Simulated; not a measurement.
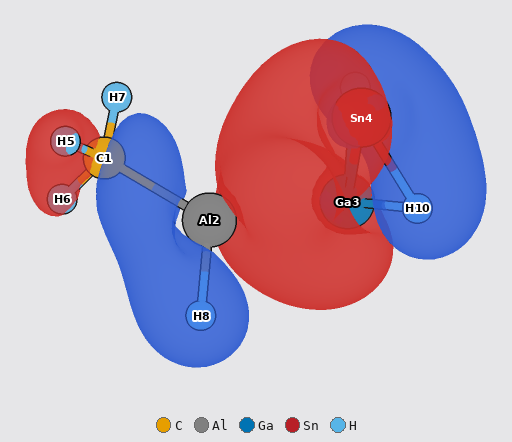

Figure 1: CH6AlGaSn. The HOMO−1 at ±0.08 Å⁻³ᐟ² (blue and red are the two phases), seen at a tilt.

Geometry: r2SCAN-D4/def2-SVP; core potentials replace the inner electrons of Sn.

The calculation used isolated molecule in a Gaussian basis; Kohn-Sham density functional theory, functional PBE0.

```xyz
10

C    -0.5220   -0.5347   -0.8066
Al   -1.6235    0.9608   -1.4341
Ga   -0.7748    3.4131   -0.6822
Sn   -0.4667    2.8247   -3.3958
H    -0.6009   -1.3768   -1.5202
H    -0.8799   -0.9225    0.1633
H     0.5482   -0.2947   -0.7021
H    -3.2153    0.8126   -1.4279
H     0.6353    3.1826   -1.8990
H    -1.4348    4.0415   -2.3189
```

Describe this orbital and give its energy.

Answer. Its weight (Hirshfeld) is mainly on Sn4 (about 25 %), Ga3 (about 25 %), Al2 (about 20 %), C1 (about 5 %), H10 (about 5 %) and H9 (about 5 %). Its energy is −7.13 eV.

Timing: the run behind this (10 atoms in its input) took 17 s of wall time on 2 threads of Arm Neoverse V1. The command was `dft run input.yaml --threads 2 --pin off --max-ram 4350MiB --events-out events.jsonl --progress --plain --runs-dir runs`. The host was shared, and the program was a development build.
